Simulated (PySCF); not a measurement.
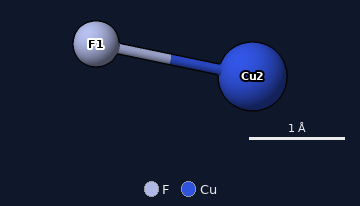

Fig. 1: The input geometry (ball-and-stick view, seen at a tilt; atoms are numbered from 1 in the order of the input). Sticks mark near contacts.

## Run report: CuF (charge +1), single-point calculation

System: CuF, charge +1, multiplicity 2.
Method: B3LYP/6-31G*, UKS (PySCF 2.14.0).

The geometry was optimised with PBE0-D4/def2-TZVP.

## The input (calc.py)
```python
from pyscf import gto, dft

system = gto.Mole()
system.atom = 'mol.xyz'
system.max_memory = 1860
system.charge = 1
system.spin = 1
system.basis = '6-31g*'
system.verbose = 3
system.build()

mf = dft.UKS(system, xc='b3lyp')
mf.grids.level = 5
mf.conv_tol = 1e-10
mf.kernel()
if not mf.converged:
    mf = mf.newton().run(mf.mo_coeff, mf.mo_occ)

e_tot = mf.e_tot
print(f'total energy: {e_tot:.8f} hartree')
```

## File mol.xyz
```
2
CuF
F      0.756408    -0.234524     0.383146
Cu    -0.759542     0.237004    -0.387879
```

Launched with:
```bash
OMP_NUM_THREADS=1 python calc.py
```

## Log
```
WARN: HOMO -0.0913186176157093 >= LUMO -0.0913186176157091

WARN: HOMO -0.541643922691922 >= LUMO -0.541642933953877

converged SCF energy = -1739.7160301527  <S^2> = 0.75290304  2S+1 = 2.0029009
total energy: -1739.71603015 hartree
```

## Key numbers

```csv
quantity,value
outcome,converged
total energy,−1739.716030 hartree
basis functions,48
⟨S²⟩,0.753
hardware,"1 thread of Arm Neoverse V2, 24 GiB of memory available, shared host"
wall time,9 s
peak memory,0.26 GiB
```

## Notes

Further notes kept with the run: dipole of an ion depends on the origin.
